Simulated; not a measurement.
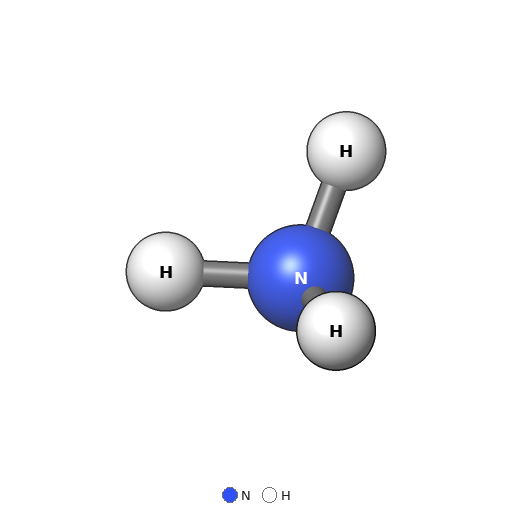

The geometry was computed by an optimisation with PBE0-D4/def2-TZVP. Level of theory: RKS PBE0-D4/def2-TZVP.

> Give the dipole moment at this level.

1.69 D.

The PBE0-D4/def2-TZVP relaxation behind this (4 atoms in its input) took 0.55 s of wall time on 4 threads of Intel Xeon 6975P-C. The host was shared, so the time is rough. The program was a development build.
